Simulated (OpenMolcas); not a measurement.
# quartet PH2: a chain of runs

We compute a series of 9 runs (ROHF/pcseg-0, CASSCF(7,6)/pcseg-0, CASPT2(7,6)/pcseg-0, CASPT2[IPEA 0](7,6)/pcseg-0, SC-NEVPT2(7,6)/pcseg-0, PC-NEVPT2(7,6)/pcseg-0, MC-PDFT[tPBE](7,6)/pcseg-0, MRCI(7,6)/pcseg-0, and more) of quartet PH2. 

The results are computed with OpenMolcas 26.06.

## 1. The structure to begin with

The species is PH2 (3 atoms), meant as a quartet with charge 0. As SMILES of the parent species, `[PH2]`. The coordinates come from a GFN2-xTB relaxation. That shape belongs to the parent species and isn't relaxed for this state.

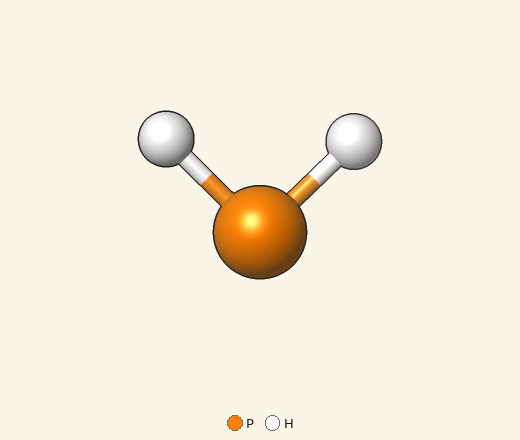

The structure, seen from a chosen angle (phosphorus orange, hydrogen white).

## 2. The energy at ROHF/pcseg-0 (run 1)

step1.input

```
&gateway
  baslib=$CurrDir
  basisset
  P.pcseg-0....
  P1 0.514470 -0.302750 0.252680 angstrom
  End of Basis
  basisset
  H.pcseg-0....
  H2 0.111510 1.027360 0.172420 angstrom
  H3 -0.625980 -0.724620 -0.425100 angstrom
  End of Basis

&seward

&scf
  uhf
  spin=4
  prorbitals=1 1

&rasscf
  fileorb=$Project.UnaOrb
  spin=4
  nactel=3 0 0
  inactive=7
  ras2=3
  outorbitals=Canonical
  orblisting=Nothing
```

The basis set pcseg-0 is read from a file made from the Basis Set Exchange's data (not shown).

Launch:

```
$ export MOLCAS_MEM=1860
$ pymolcas step1.input > step1.log
```

Standard output:

```text
--- Start Module: gateway ---
[...]
--- Stop Module: gateway /rc=_RC_ALL_IS_WELL_ ---
[...]
      Basis functions           17
[...]
--- Start Module: scf ---
[...]
       Convergence after  13 Iterations
[...]
::    Total SCF energy                               -341.1662569317
[...]
      Total spin, S                                     1.5004489410
[...]
--- Stop Module: scf /rc=_RC_ALL_IS_WELL_ ---
--- Start Module: rasscf ---
[...]
      Number of active orbitals                  3
[...]
      Spin quantum number                      1.5
[...]
      Active orbitals                            3
[...]
      Number of CSFs                             1
[...]
      Number of root(s) required                 1
[...]
      Convergence after  7 iterations
[...]
      printout of CI-coefficients larger than  0.05 for root  1
      energy=    -341.165437
      conf/sym  111     Coeff  Weight
             1  uuu   1.00000 1.00000
      Natural orbitals and occupation numbers for root  1
      sym 1:   1.000000   1.000000   1.000000
      ************************************************************************************************************************
      *                                                    Final results                                                     *
[...]
::    RASSCF root number  1 Total energy:   -341.16543656
[...]
      Total electronic charge=   17.000000
      Total            charge=   -0.000000
[...]
      Dipole Moment (debye):
      Origin of the operator (angstrom)=    0.4673   -0.2750    0.2295
                   X=  1.2571E+00               Y= -7.4014E-01               Z=  6.1740E-01           Total=  1.5841E+00
      Quadrupole Moment (debye*angstrom):
[...]
--- Stop Module: rasscf /rc=_RC_ALL_IS_WELL_ ---
[...]
```

Wall time 2.3 s (1 thread of Arm Neoverse V1, shared host); peak memory 0.37 GiB.

## 3. A single-point energy at CASSCF(7,6)/pcseg-0 (run 2)

step2.inp

```
&GATEWAY
BASLIB = $CurrDir
BASISSET
P.pcseg-0....
P1 0.514470 -0.302750 0.252680 angstrom
End of Basis
BASISSET
H.pcseg-0....
H2 0.111510 1.027360 0.172420 angstrom
H3 -0.625980 -0.724620 -0.425100 angstrom
End of Basis
&SEWARD
&RASSCF
FILEORB = $CurrDir/step1.RasOrb
SPIN = 4
NACTEL = 7 0 0
INACTIVE = 5
RAS2 = 6
ORBLISTING = Nothing
ORBAPPEAR = Compact
```

The basis set pcseg-0 is read from a file made from the Basis Set Exchange's data (not shown).

Launch:

```
$ export MOLCAS_MEM=1860
$ pymolcas step2.inp > step2.log
```

Standard output:

```text
--- Start Module: gateway ---
[...]
--- Stop Module: gateway /rc=_RC_ALL_IS_WELL_ ---
--- Start Module: seward ---
[...]
      Basis functions           17
--- Stop Module: seward /rc=_RC_ALL_IS_WELL_ ---
--- Start Module: rasscf ---
[...]
      Number of active orbitals                  6
[...]
      Spin quantum number                      1.5
[...]
      Active orbitals                            6
[...]
      Number of CSFs                            84
[...]
      Number of root(s) required                 1
[...]
      Convergence after  9 iterations
[...]
      printout of CI-coefficients larger than  0.05 for root  1
      energy=    -341.189285
      conf/sym  111111     Coeff  Weight
             1  22uuu0   0.98144 0.96322
             5  2u2u0u   0.12413 0.01541
            23  2uuu02  -0.07279 0.00530
            51  20uuu2   0.05930 0.00352
      Natural orbitals and occupation numbers for root  1
      sym 1:   1.990285   1.963969   1.015255   1.000000   0.984489   0.046003
      ************************************************************************************************************************
      *                                                    Final results                                                     *
[...]
::    RASSCF root number  1 Total energy:   -341.18928531
[...]
      Total electronic charge=   17.000000
      Total            charge=   -0.000000
[...]
      Dipole Moment (debye):
      Origin of the operator (angstrom)=    0.4673   -0.2750    0.2295
                   X=  1.1205E+00               Y= -6.5967E-01               Z=  5.5031E-01           Total=  1.4119E+00
      Quadrupole Moment (debye*angstrom):
[...]
--- Stop Module: rasscf /rc=_RC_ALL_IS_WELL_ ---
[...]
```

It took 1.8 s on 1 thread of Arm Neoverse V1, shared host; peak memory 0.37 GiB.

Runs 3 to 7 aren't shown in full; the table further down has their settings and results.

## 4. A single-point energy at MRCI(7,6)/pcseg-0 (run 8)

step8.input

```
&GATEWAY
 BASLIB=$CurrDir
 BASISSET
 P.pcseg-0....
 P1 0.514470 -0.302750 0.252680 angstrom
 End of Basis
 BASISSET
 H.pcseg-0....
 H2 0.111510 1.027360 0.172420 angstrom
 H3 -0.625980 -0.724620 -0.425100 angstrom
 End of Basis

&SEWARD

&RASSCF
 FILEORB=$CurrDir/step2.RasOrb
 SPIN=4
 NACTEL=7 0 0
 INACTIVE=5
 RAS2=6
 ORBLISTING=Nothing
 ORBAPPEAR=Compact

&MOTRA
 LUMORB
 FROZEN=5

&GUGA
 ELECTRONS=7
 SPIN=4
 INACTIVE=0
 ACTIVE=6
 CIALL=1

&MRCI
 SDCI
```

The basis set pcseg-0 is read from a file made from the Basis Set Exchange's data (not shown).

Launch:

```
$ export MOLCAS_MEM=1860
$ pymolcas step8.input > step8.log
```

Standard output:

```text
--- Start Module: gateway ---
[...]
--- Stop Module: gateway /rc=_RC_ALL_IS_WELL_ ---
[...]
      Basis functions           17
[...]
      Number of active orbitals                  6
[...]
      Spin quantum number                      1.5
[...]
      Active orbitals                            6
[...]
      Number of CSFs                            84
[...]
      Number of root(s) required                 1
[...]
      Convergence after  4 iterations
[...]
      printout of CI-coefficients larger than  0.05 for root  1
      energy=    -341.189285
      conf/sym  111111     Coeff  Weight
             1  22uuu0   0.98144 0.96322
             5  2u2u0u   0.12413 0.01541
            23  2uuu02  -0.07279 0.00530
            51  20uuu2   0.05930 0.00352
      Natural orbitals and occupation numbers for root  1
      sym 1:   1.990285   1.963969   1.015255   1.000000   0.984489   0.046003
      ************************************************************************************************************************
      *                                                    Final results                                                     *
[...]
::    RASSCF root number  1 Total energy:   -341.18928531
[...]
      Dipole Moment (debye):
      Origin of the operator (angstrom)=    0.4673   -0.2750    0.2295
                   X=  1.1205E+00               Y= -6.5968E-01               Z=  5.5030E-01           Total=  1.4119E+00
      Quadrupole Moment (debye*angstrom):
[...]
      *** WARNING: Default frozen orbitals is overwritten by user input.
      *** Default values:   5
[...]
--- Start Module: guga ---
[...]
--- Stop Module: guga /rc=_RC_ALL_IS_WELL_ ---
--- Start Module: mrci ---
[...]
       (But an ACPF correction will be computed)
       USE THE DEFAULT ACPF G-VALUE GFAC=  0.28571428571428570
[...]
                      CI ENERGY:  -341.22242704
[...]
                ACPF CORRECTION:    -0.00044830
[...]
      Total electronic charge=   17.000000
      Total            charge=    0.000000
[...]
     ACPF CORRECTION:     -0.00044830
[...]
  CI State   1     Total energy:   -341.22242704     QDav:     -0.00063104     QACPF:     -0.00044830
[...]
--- Stop Module: mrci /rc=_RC_ALL_IS_WELL_ ---
[...]
```

Run time: 2 s. Hardware: 1 thread of Arm Neoverse V1, shared host; peak memory 0.37 GiB.

## 5. The energy at MRACPF(7,6)/pcseg-0 (run 9)

step9.input

```
&GATEWAY
  BasLib
  $CurrDir
  BasisSet
  P.pcseg-0....
  P1 0.514470 -0.302750 0.252680 angstrom
  End of Basis
  BasisSet
  H.pcseg-0....
  H2 0.111510 1.027360 0.172420 angstrom
  H3 -0.625980 -0.724620 -0.425100 angstrom
  End of Basis

&SEWARD

&RASSCF
  FileOrb
  $CurrDir/step2.RasOrb
  Spin
  4
  Nactel
  7 0 0
  Inactive
  5
  Ras2
  6
  OrbListing
  Nothing
  OrbAppear
  Compact

&MOTRA
  LumOrb
  Frozen
  5

&GUGA
  Electrons
  7
  Spin
  4
  Inactive
  0
  Active
  6
  CIAll
  1

&MRCI
  ACPF
```

The basis set pcseg-0 is read from a file made from the Basis Set Exchange's data (not shown).

Launch:

```
$ export MOLCAS_MEM=1860
$ pymolcas step9.input > step9.log
```

Standard output:

```text
--- Start Module: gateway ---
[...]
--- Stop Module: gateway /rc=_RC_ALL_IS_WELL_ ---
[...]
      Basis functions           17
[...]
      Number of active orbitals                  6
[...]
      Spin quantum number                      1.5
[...]
      Active orbitals                            6
[...]
      Number of CSFs                            84
[...]
      Number of root(s) required                 1
[...]
      Convergence after  4 iterations
[...]
      printout of CI-coefficients larger than  0.05 for root  1
      energy=    -341.189285
      conf/sym  111111     Coeff  Weight
             1  22uuu0   0.98144 0.96322
             5  2u2u0u   0.12413 0.01541
            23  2uuu02  -0.07279 0.00530
            51  20uuu2   0.05930 0.00352
      Natural orbitals and occupation numbers for root  1
      sym 1:   1.990285   1.963969   1.015255   1.000000   0.984489   0.046003
      ************************************************************************************************************************
      *                                                    Final results                                                     *
[...]
::    RASSCF root number  1 Total energy:   -341.18928531
[...]
      Dipole Moment (debye):
      Origin of the operator (angstrom)=    0.4673   -0.2750    0.2295
                   X=  1.1205E+00               Y= -6.5968E-01               Z=  5.5030E-01           Total=  1.4119E+00
      Quadrupole Moment (debye*angstrom):
[...]
      *** WARNING: Default frozen orbitals is overwritten by user input.
      *** Default values:   5
[...]
--- Start Module: guga ---
[...]
--- Stop Module: guga /rc=_RC_ALL_IS_WELL_ ---
--- Start Module: mrci ---
[...]
       USE THE DEFAULT ACPF G-VALUE GFAC=  0.28571428571428570
[...]
    MR ACPF CALCULATION.
[...]
            REFERENCE CI ENERGY:  -341.18928531
[...]
        ACPF CORRELATION ENERGY:    -0.03359818
                    ACPF ENERGY:  -341.22288349
[...]
      Total electronic charge=   17.000000
      Total            charge=    0.000000
[...]
  ACPF State   1     Total energy:   -341.22288349
[...]
--- Stop Module: mrci /rc=_RC_ALL_IS_WELL_ ---
[...]
```

It took 2 s on 1 thread of Arm Neoverse V1, shared host; peak memory 0.37 GiB.

## 6. Overview of the runs

```csv
run,level,active rule,inactive,energy (Eh),dipole moment (D) of the reference,wall time
1,ROHF/pcseg-0,–,–,-341.165437,1.58,2.3 s
2,"CASSCF(7,6)/pcseg-0",full valence,5,-341.189285,1.41,1.8 s
3,"CASPT2(7,6)/pcseg-0",full valence,5,-341.215503,1.41,1.8 s
4,"CASPT2[IPEA 0](7,6)/pcseg-0",full valence,5,-341.216778,1.41,1.8 s
5,"SC-NEVPT2(7,6)/pcseg-0",full valence,5,-341.214062,1.41,1.8 s
6,"PC-NEVPT2(7,6)/pcseg-0",full valence,5,-341.214626,1.41,1.8 s
7,"MC-PDFT[tPBE](7,6)/pcseg-0",full valence,5,-341.648673,1.41,2 s
8,"MRCI(7,6)/pcseg-0",full valence,5,-341.222427,1.41,2 s
9,"MRACPF(7,6)/pcseg-0",full valence,5,-341.222883,1.41,2 s
```

## 7. Summary of results

```
                                                  quantity          value
                  run 9, MRACPF(7,6)/pcseg-0: total energy  -341.22288 Eh
run 9, MRACPF(7,6)/pcseg-0: dipole moment (CASSCF density)         1.41 D
```

What this shows: Below the ROHF energy at the same shape and in the same basis (pcseg-0): CASSCF(7,6) -23.8 mEh; CASPT2(7,6) -50.1 mEh; CASPT2[IPEA 0](7,6) -51.3 mEh; SC-NEVPT2(7,6) -48.6 mEh; PC-NEVPT2(7,6) -49.2 mEh; MRCI(7,6) -57.0 mEh. Active-space methods hold only the correlation inside their space unless a perturbation or CI step follows. All runs together took 17 s, the longest 2.3 s.
